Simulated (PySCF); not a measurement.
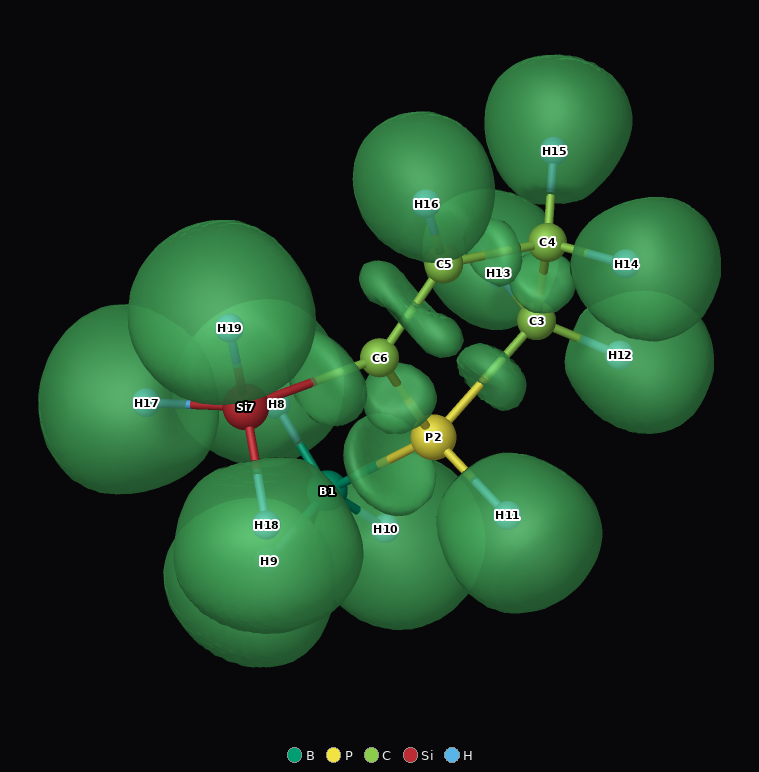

The picture shows: C4H12BPSi. Isosurface of the electron localisation function at 0.85 (green), seen at an oblique angle. Core shells and regions of very low density are left out.

Geometry: GFN2-xTB.

Level of theory: PBE0/pcSseg-1, SCF density, gas phase, non-relativistic in PySCF 2.14.0.

The calculation's input:

```
{"job": {"kind": "nmr", "xc": "PBE0", "basis": "pcSseg-1"}, "charge": 0, "multiplicity": 1}
B     -0.165126     2.422056    -0.662661
P     -0.508864     0.812926     0.306955
C     -1.842828    -0.320001    -0.284334
C     -1.344116    -1.752878    -0.061653
C      0.147510    -1.700507     0.077330
C      0.723320    -0.519820     0.299985
Si     2.555254    -0.147707     0.517889
H      0.087155     2.022634    -1.761353
H      0.760063     2.936955    -0.116304
H     -1.171431     3.057653    -0.607708
H     -0.792450     0.856065     1.681576
H     -2.794978    -0.117508     0.207387
H     -1.968202    -0.116793    -1.352175
H     -1.765577    -2.172020     0.858081
H     -1.639516    -2.411962    -0.880972
H      0.703529    -2.625856     0.023317
H      3.016954     0.687356    -0.587036
H      2.728625     0.531387     1.805405
H      3.260877    -1.432730     0.528809
```

Command:

```sh
OMP_NUM_THREADS=1 python probes_run.py task.json out
```

**What do the ELF domains correspond to?**

The ELF exceeds this value in one region between bonded B–P atoms (shared pairs), three regions between bonded C–C atoms (shared pairs), two regions between bonded C–P atoms (shared pairs), one region between bonded C–Si atoms (shared pairs) and twelve regions around hydrogen nuclei.

Values along some short contacts:
C–C (1.33 Å): the ELF peaks at about 0.90 between the atoms; a multiple bond. C–P (1.82 Å): the ELF peaks at about 0.95 between the atoms: a shared electron pair.

Cost: the PBE0/pcSseg-1 NMR shielding run behind this (19 atoms in its input) needed 1.9 min of wall time on one thread (processor not recorded).
